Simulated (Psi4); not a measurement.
# C3H2O3 (vinylene carbonate) at SVWN-RPA/6-31+G(d) (density fitting, Cartesian functions, force field UFF)

We compute a geometry optimisation of C3H2O3 (vinylene carbonate). The job is set up through a Python script.

The calculation is run with Psi4 1.11.

### 1 The system as given

C3H2O3 has 8 atoms, charge 0, and is taken as a singlet. As SMILES, `O=c1occo1`. The shape is built from the SMILES string. The run starts from this shape.

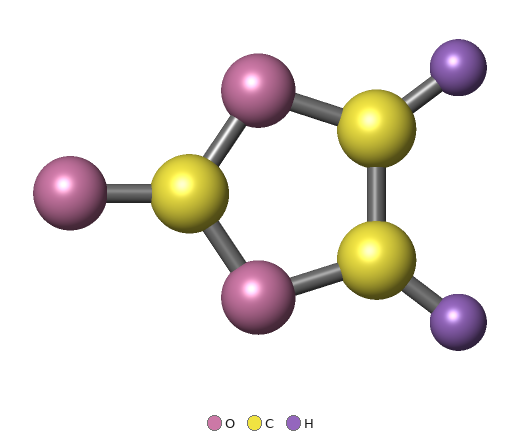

Viewed from a chosen angle; oxygen pink, carbon yellow, hydrogen purple.

### 2 A structure relaxation at SVWN-RPA/6-31+G(d) (density fitting, Cartesian functions, force field UFF)

job.py

```python
import psi4
from rdkit import Chem
from rdkit.Chem import AllChem

psi4.set_memory(1600000000)
psi4.set_num_threads(1)
psi4.core.set_output_file('output.dat', False)

rd = Chem.AddHs(Chem.MolFromSmiles('O=c1occo1'))
AllChem.EmbedMolecule(rd, randomSeed=870)
AllChem.UFFOptimizeMolecule(rd, maxIters=2000)
atoms = '\n'.join(Chem.MolToXYZBlock(rd).splitlines()[2:])
mol = psi4.geometry('0 1\n' + atoms + '\nsymmetry c1')

options = {'basis': '6-31+G*', 'geom_maxiter': 60}
psi4.set_options(options)

e_tot, wfn = psi4.optimize('SVWN', return_wfn=True)
print('E =', round(e_tot, 9))
mol.save_xyz_file('final.xyz', False)
```

Started as:

```sh
$ python job.py
```

output.dat:

```text
gradient() will perform analytic gradient computation.

   => Loading Basis Set <=

    Name: 6-31+G*
    Role: ORBITAL
    Keyword: BASIS

         ---------------------------------------------------------
                                   SCF
                              RKS Reference
                        1 Threads,   1525 MiB Core
         ---------------------------------------------------------

  ==> Geometry <==

    Molecular point group: c1
    Full point group: C1

    Geometry (in Angstrom), charge = 0, multiplicity = 1:

       Center              X                  Y                   Z               Mass
    ------------   -----------------  -----------------  -----------------  -----------------
         O            1.914400062735    -0.000427740130    -0.017596305198    15.994914619570
         C            0.655916062735    -0.000146740130    -0.006029305198    12.000000000000
         O           -0.071764937265     1.086321259870     0.093624694802    15.994914619570
[... 4 lines of this table left out ...]
         H           -2.187986937265    -1.336428740130    -0.094301305198     1.007825032230

  Running in c1 symmetry.

  Rotational constants: A =      0.31749  B =      0.14581  C =      0.09992 [cm^-1]
  Rotational constants: A =   9518.25122  B =   4371.35724  C =   2995.59750 [MHz]
  Nuclear repulsion =  233.233010540516347

  Charge       = 0
  Multiplicity = 1
  Electrons    = 44
  Nalpha       = 22
  Nbeta        = 22

  ==> Algorithm <==

  SCF Algorithm Type is DF.
  DIIS enabled.
  MOM disabled.
  Fractional occupation disabled.
  Guess Type is SAD.
  Energy threshold   = 1.00e-08
  Density threshold  = 1.00e-08
  Integral threshold = 1.00e-12

  ==> Primary Basis <==

  Basis Set: 6-31+G*
    Blend: 6-31+G*
    Number of shells: 52
    Number of basis functions: 118
    Number of Cartesian functions: 118
    Spherical Harmonics?: false
    Max angular momentum: 2

  ==> DFT Potential <==

   => LibXC <=

    Version 7.1.2

   => Composite Functional: SVWN <=

    Slater exchange
    Vosko, Wilk & Nusair (VWN5_RPA)

    Deriv               =              1
    GGA                 =          FALSE
    Meta                =          FALSE

    Exchange Hybrid     =          FALSE
    MP2 Hybrid          =          FALSE

   => Exchange Functionals <=

    1.0000         XC_LDA_X

   => Correlation Functionals <=

    1.0000   XC_LDA_C_VWN_RPA

   => LibXC Density Thresholds  <==

    XC_LDA_C_VWN_RPA:  1.00E-15
    XC_LDA_X:  1.00E-15

   => Molecular Quadrature <=

    Radial Scheme          =       TREUTLER
    Pruning Scheme         =           NONE
    Nuclear Scheme         =       TREUTLER

    Blocking Scheme        =         OCTREE
    BS radius alpha        =              1
    Pruning alpha          =              1
    Radial Points          =             75
    Spherical Points       =            302
    Total Points           =         172828
    Total Blocks           =           1313
    Max Points             =            256
    Max Functions          =            117
    Weights Tolerance      =       1.00E-15

   => Loading Basis Set <=

    Name: (6-31+G* AUX)
    Role: JKFIT
    Keyword: DF_BASIS_SCF

  ==> Integral Setup <==

  DFHelper Memory: AOs need 0.074 GiB; user supplied 0.987 GiB.
  SCF_SUBTYPE=INCORE selected. In-core MEM_DF algorithm will be used.
  Using in-core AOs.

  ==> MemDFJK: Density-Fitted J/K Matrices <==

    J tasked:                   Yes
    K tasked:                    No
    wK tasked:                   No
    Memory [MiB]:              1010
    Algorithm:                 Core
    Schwarz Cutoff:           1E-12
    Mask sparsity (%):       0.3160
    Fitting Condition:        1E-10

   => Auxiliary Basis Set <=

  Basis Set: (6-31+G* AUX)
    Blend: HEAVY-AUG-CC-PVDZ-JKFIT
    Number of shells: 186
    Number of basis functions: 656
    Number of Cartesian functions: 656
    Spherical Harmonics?: false
    Max angular momentum: 3

  Cached 100.0% of DFT collocation blocks in 0.130 [GiB].

  Minimum eigenvalue in the overlap matrix is 9.5166403775E-05.
  Reciprocal condition number of the overlap matrix is 8.1580789330E-06.
    Using symmetric orthogonalization.

  ==> Pre-Iterations <==

  SCF Guess: Superposition of Atomic Densities via on-the-fly atomic UHF (no occupation information).

   -------------------------
    Irrep   Nso     Nmo
   -------------------------
     A        118     118
   -------------------------
    Total     118     118
   -------------------------

  ==> Iterations <==

                           Total Energy        Delta E     RMS |[F,P]|

   @DF-RKS iter SAD:  -339.42430116142100   -3.39424e+02   0.00000e+00
[... 2 lines left out ...]
   @DF-RKS iter   3:  -339.29088185022800   -9.13145e-01   4.55555e-03 DIIS/ADIIS
[... 2 lines left out ...]
   @DF-RKS iter   6:  -339.41469752358864   -1.66325e-03   1.04517e-04 DIIS/ADIIS
[... 2 lines left out ...]
   @DF-RKS iter   9:  -339.41475735983306   -9.15678e-07   1.10245e-06 DIIS
[... 2 lines left out ...]
   @DF-RKS iter  12:  -339.41475736635857    3.63798e-12   2.88332e-08 DIIS
[... 30 lines left out ...]
    Final Occupation by Irrep:
[... 10 lines left out ...]
    One-Electron Energy =                -926.3383895883673631
[... 2 lines left out ...]
    Empirical Dispersion Energy =           0.0000000000000000
[... 16 lines left out ...]
 Dipole X            :          1.9664157           -4.0913123           -2.1248966
[... 75 lines left out ...]
    Weights Tolerance      =       1.00E-15
[... 54 lines left out ...]
	   Step    Total Energy     Delta E     Max Force     RMS Force      Max Disp      RMS Disp   ~
[... 139 lines left out ...]
                           Total Energy        Delta E     RMS |[F,P]|
[... 3 lines left out ...]
   @DF-RKS iter   2:  -339.32261446874588    9.54840e-02   4.50860e-03 DIIS/ADIIS
[... 2 lines left out ...]
   @DF-RKS iter   5:  -339.43230440559120   -2.08509e-04   1.66897e-05 DIIS
[... 2 lines left out ...]
   @DF-RKS iter   8:  -339.43230593527170   -2.16475e-08   4.32376e-07 DIIS
[... 2 lines left out ...]
  Energy and wave function converged.
[... 16 lines left out ...]
    Nuclear Repulsion Energy =            230.7605309016615536
[... 2 lines left out ...]
    DFT Exchange-Correlation Energy =     -40.8813159880403703
[... 2 lines left out ...]
    Total Energy =                       -339.4323059365268591
[... 16 lines left out ...]
 Dipole Z            :         -0.0195541            0.0378262            0.0182721
[... 92 lines left out ...]
	Measures of convergence in internal coordinates in au.
[... 76 lines left out ...]
    Weights Tolerance      =       1.00E-15
[... 33 lines left out ...]
   @DF-RKS iter   1:  -339.43385887662259   -3.57093e-03   4.02040e-04 DIIS/ADIIS
[... 2 lines left out ...]
   @DF-RKS iter   4:  -339.43483850508284   -1.96586e-05   3.90486e-05 DIIS
[... 2 lines left out ...]
   @DF-RKS iter   7:  -339.43484684198484   -1.83445e-08   4.66754e-07 DIIS
[... 2 lines left out ...]
   @DF-RKS iter  10:  -339.43484684361658   -1.53477e-12   1.25799e-09 DIIS
[... 13 lines left out ...]
  @DF-RKS Final Energy:  -339.43484684361658
[... 5 lines left out ...]
    Two-Electron Energy =                 391.8058425974335250
[... 2 lines left out ...]
    VV10 Nonlocal Energy =                  0.0000000000000000
[... 16 lines left out ...]
 Dipole Y            :         -0.0004881            0.0009041            0.0004160
[... 91 lines left out ...]
	                                 ==> Convergence Check <==
[... 8 lines left out ...]
	  Convergence Criteria     1.00e-06 *    3.00e-04 *             o    1.20e-03 *             o
[... 102 lines left out ...]
   @DF-RKS iter   0:  -339.42566907487168   -3.39426e+02   2.96295e-04
[... 2 lines left out ...]
   @DF-RKS iter   3:  -339.43501048728842   -1.92666e-04   1.38914e-05 DIIS
[... 2 lines left out ...]
   @DF-RKS iter   6:  -339.43501169021897   -8.17013e-08   7.03474e-07 DIIS
[... 2 lines left out ...]
   @DF-RKS iter   9:  -339.43501169295558   -2.50111e-12   1.71044e-09 DIIS
[... 13 lines left out ...]
  @DF-RKS Final Energy:  -339.43501169295558
[... 5 lines left out ...]
    Two-Electron Energy =                 391.3082607680336196
[... 2 lines left out ...]
    VV10 Nonlocal Energy =                  0.0000000000000000
[... 16 lines left out ...]
 Dipole Y            :         -0.0004823            0.0009027            0.0004204
[... 91 lines left out ...]
	                                 ==> Convergence Check <==
[... 8 lines left out ...]
	  Convergence Criteria     1.00e-06 *    3.00e-04 *             o    1.20e-03 *             o
[... 91 lines left out ...]
   @DF-RKS iter   0:  -339.43540600072095   -3.39435e+02   4.36222e-05
[... 2 lines left out ...]
   @DF-RKS iter   3:  -339.43501740468901   -2.50201e-05   9.92902e-06 DIIS
[... 2 lines left out ...]
   @DF-RKS iter   6:  -339.43501793172032   -1.09588e-09   1.35952e-07 DIIS
[... 2 lines left out ...]
  Energy and wave function converged.
[... 20 lines left out ...]
    Virtual:

      23A     -0.070067    24A     -0.052288    25A     -0.031392
      26A     -0.020254    27A      0.000365    28A      0.025026
      29A      0.025380    30A      0.046654    31A      0.056322
[... 28 lines of this table left out ...]
     116A      4.346751   117A      4.401997   118A      4.498511

    Final Occupation by Irrep:
              A
    DOCC [    22 ]
    NA   [    22 ]
    NB   [    22 ]

  @DF-RKS Final Energy:  -339.43501793185487

   => Energetics <=

    Nuclear Repulsion Energy =            229.6269762578731672
    One-Electron Energy =                -919.5270450126990909
    Two-Electron Energy =                 391.3281855779849820
    DFT Exchange-Correlation Energy =     -40.8631347550138813
    Empirical Dispersion Energy =           0.0000000000000000
    VV10 Nonlocal Energy =                  0.0000000000000000
    Total Energy =                       -339.4350179318548726

Computation Completed

Properties will be evaluated at   0.000000,   0.000000,   0.000000 [a0]

Properties computed using the SCF density matrix

 Multipole Moments:

 ------------------------------------------------------------------------------------
     Multipole            Electronic (a.u.)      Nuclear  (a.u.)        Total (a.u.)
 ------------------------------------------------------------------------------------

 L = 1.  Multiply by 2.5417464519 to convert [e a0] to [Debye]
 Dipole X            :          2.1607762           -4.0353922           -1.8746160
 Dipole Y            :         -0.0004851            0.0009019            0.0004168
 Dipole Z            :         -0.0198289            0.0370838            0.0172549
 Magnitude           :                                                    1.8746954

 ------------------------------------------------------------------------------------

	total time  =          2 seconds =       0.03 minutes

         ------------------------------------------------------------
                                   SCF GRAD
         ------------------------------------------------------------

  ==> Geometry <==

    Molecular point group: c1
    Full point group: C1

    Geometry (in Angstrom), charge = 0, multiplicity = 1:

       Center              X                  Y                   Z               Mass
    ------------   -----------------  -----------------  -----------------  -----------------
         O            1.930041398437    -0.000430368743    -0.017757544954    15.994914619570
         C            0.734422033817    -0.000165674564    -0.006728131835    12.000000000000
         O           -0.074239923443     1.098326153013     0.094651980046    15.994914619570
[... 4 lines of this table left out ...]
         H           -2.158269416706    -1.415452272183    -0.101355208450     1.007825032230

  Nuclear repulsion =  229.626976257873167

   => Molecular Quadrature <=

    Radial Scheme          =       TREUTLER
    Pruning Scheme         =           NONE
    Nuclear Scheme         =       TREUTLER

    Blocking Scheme        =         OCTREE
    BS radius alpha        =              1
    Pruning alpha          =              1
    Radial Points          =             75
    Spherical Points       =            302
    Total Points           =         173088
    Total Blocks           =           1334
    Max Points             =            256
    Max Functions          =            117
    Weights Tolerance      =       1.00E-15

  -Total Gradient:
     Atom            X                  Y                   Z
    ------   -----------------  -----------------  -----------------
       1       -0.000210433503     0.000000213874    -0.000002062733
       2        0.000444240959    -0.000000874196     0.000006539714
       3       -0.000187044869     0.000188873826     0.000010443456
[... 4 lines of this table left out ...]
       8       -0.000072079646     0.000076053852     0.000006221594

	total time  =          1 seconds =       0.02 minutes

    			-----------------------------------------

    			 OPTKING 3.0: for geometry optimizations

    			        with contributions from

    			-----------------------------------------

	                            ===> Fragment 1 <==

	 Z (Atomic Numbers)          Masses                          Geom
	       8.000000            15.994915          3.64724965 -0.00081328 -0.03355690
	       6.000000            12.000000          1.38785650 -0.00031308 -0.01271433
	       8.000000            15.994915         -0.14029312  2.07553563  0.17886632
[... 4 lines of this table left out ...]
	       1.000000             1.007825         -4.07853810 -2.67481714 -0.19153359

	 - Coordinate -           - BOHR/RAD -       - ANG/DEG -
	 R(1,2)           =         2.259489           1.195670
	 R(2,3)           =         2.584781           1.367807
	 R(2,6)           =         2.584781           1.367807
[... 27 lines of this table left out ...]
	 D(7,4,5,8)       =        -0.000015          -0.000870

	        --- Internal Coordinate Step in ANG or DEG, aJ/ANG or AJ/DEG ---
	-------------------------------------------------------------------------------
	           Coordinate      Previous         Force          Change          New
	           ----------      --------        ------          ------        ------
	               R(1,2)       1.19567        0.00168        0.00016       1.19583
	               R(2,3)       1.36781       -0.00176       -0.00026       1.36754
	               R(2,6)       1.36781       -0.00176       -0.00026       1.36754
[... 27 lines of this table left out ...]
	           D(7,4,5,8)      -0.00087        0.00000        0.00244       0.00157
	-------------------------------------------------------------------------------

	                                 ==> Convergence Check <==

	Measures of convergence in internal coordinates in au.

	Criteria marked as inactive (o), active & met (*), and active & unmet ( ).

	----------------------------------------------------------------------------------------------
	   Step    Total Energy     Delta E     Max Force     RMS Force      Max Disp      RMS Disp
	----------------------------------------------------------------------------------------------
	  Convergence Criteria     1.00e-06 *    3.00e-04 *             o    1.20e-03 *             o
	----------------------------------------------------------------------------------------------
	     5    -339.43501793   -6.24e-06      2.13e-04 *    8.37e-05 o    9.99e-04 *    3.77e-04 o  ~
	----------------------------------------------------------------------------------------------

Next Geometry in Ang
	Fragment 1 (Ang)

	    O   1.9299763658  -0.0004372811  -0.0176687683
	    C   0.7341912507  -0.0001552455  -0.0068527831
	    O  -0.0743399880   1.0980866478   0.0947049045
[... 4 lines of this table left out ...]
	    H  -2.1577710181  -1.4163193697  -0.1013688369

    Final optimized geometry and variables:
    Molecular point group: c1
    Full point group: C1

    Geometry (in Angstrom), charge = 0, multiplicity = 1:

    O            1.930041398437    -0.000430368743    -0.017757544954
    C            0.734422033817    -0.000165674564    -0.006728131835
    O           -0.074239923443     1.098326153013     0.094651980046
[... 4 lines of this table left out ...]
    H           -2.158269416706    -1.415452272183    -0.101355208450

[set-up sections that repeat, and orbital energies of the middle runs, are left out above]
```

Standard output:

```text
Some dependencies such as QCElemental have not yet finished migration to pydantic v2. If issues are encountered please downgrade pydantic or upgrade QCElemental as appropriate
	Unable to completely converge to displaced geometry.
	RMS(dx):  4.161e-07 	Max(dx):  1.588e-06 	RMS(dq):  4.580e-04
	Previous geometry is closer to target in internal coordinates, so using that one.

	Best geometry has RMS(Delta(q)) = 4.58e-04

	Unable to completely converge to displaced geometry.
	RMS(dx):  8.188e-07 	Max(dx):  2.839e-06 	RMS(dq):  1.485e-05
	Previous geometry is closer to target in internal coordinates, so using that one.

	Best geometry has RMS(Delta(q)) = 1.47e-05

	Unable to completely converge to displaced geometry.
	RMS(dx):  1.053e-06 	Max(dx):  2.990e-06 	RMS(dq):  2.226e-06
	Previous geometry is closer to target in internal coordinates, so using that one.

	Best geometry has RMS(Delta(q)) = 2.21e-06

	Unable to completely converge to displaced geometry.
	RMS(dx):  8.083e-07 	Max(dx):  3.048e-06 	RMS(dq):  3.629e-06
	Previous geometry is closer to target in internal coordinates, so using that one.

	Best geometry has RMS(Delta(q)) = 2.71e-06

	Unable to completely converge to displaced geometry.
	RMS(dx):  4.046e-07 	Max(dx):  1.205e-06 	RMS(dq):  2.328e-06
	Previous geometry is closer to target in internal coordinates, so using that one.

	Best geometry has RMS(Delta(q)) = 1.15e-06

Optimizer: Optimization complete!
E = -339.435017932
```

It took 21 s on 1 thread of Intel Xeon 6975P-C (Granite Rapids), shared host; peak memory 0.55 GiB.

Step by step:

```
step  energy from the first frame kept (eV)  largest force (eV/Å)
   0                                 0.0000                7.9551
   1                                -0.4775                1.7686
   2                                -0.5467                0.7597
   3                                -0.5511                0.0969
   4                                -0.5513                0.0228
```

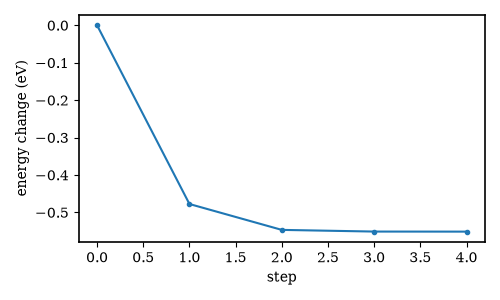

Energy along the run.

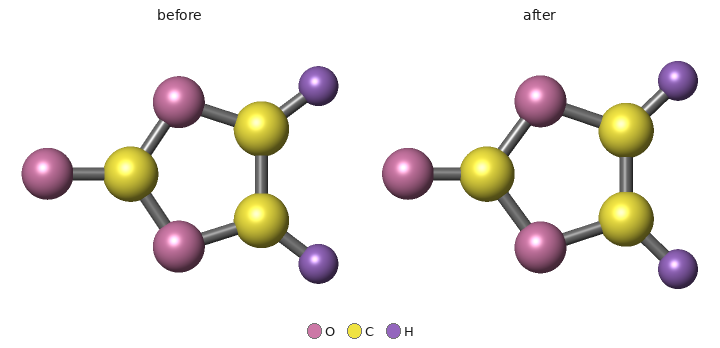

Before and after, at one scale.

After the run. Bond lengths: O1–C2 1.196 Å, C2–O3 1.368 Å, O3–C4 1.367 Å, C4–C5 1.336 Å, C2–O6 1.368 Å, C5–O6 1.367 Å, C4–H7 1.088 Å, C5–H8 1.088 Å. Some angles: O1–C2–O3 126.3°, O1–C2–O6 126.3°, O3–C2–O6 107.4°, C2–O3–C4 107.8°, O3–C4–C5 108.5°, C4–C5–O6 108.5°, C2–O6–C5 107.8°, O3–C4–H7 117.7°, C5–C4–H7 133.8°, C4–C5–H8 133.8°.

### 3 Results

At SVWN-RPA/6-31+G* (density fitting, Cartesian functions, force field UFF):

```
               quantity          value
total energy at the end  -339.43502 Eh
          dipole moment         4.77 D
            HOMO energy       -6.93 eV
            LUMO energy       -1.91 eV
          HOMO–LUMO gap        5.02 eV
```

In words: At the final geometry: Bond lengths: O1–C2 1.196 Å, C2–O3 1.368 Å, O3–C4 1.367 Å, C4–C5 1.336 Å, C2–O6 1.368 Å, C5–O6 1.367 Å, C4–H7 1.088 Å, C5–H8 1.088 Å. Some angles: O1–C2–O3 126.3°, O1–C2–O6 126.3°, O3–C2–O6 107.4°, C2–O3–C4 107.8°, O3–C4–C5 108.5°, C4–C5–O6 108.5°, C2–O6–C5 107.8°, O3–C4–H7 117.7°, C5–C4–H7 133.8°, C4–C5–H8 133.8°. The optimisation took 5 steps and changed the energy by -0.551 eV.
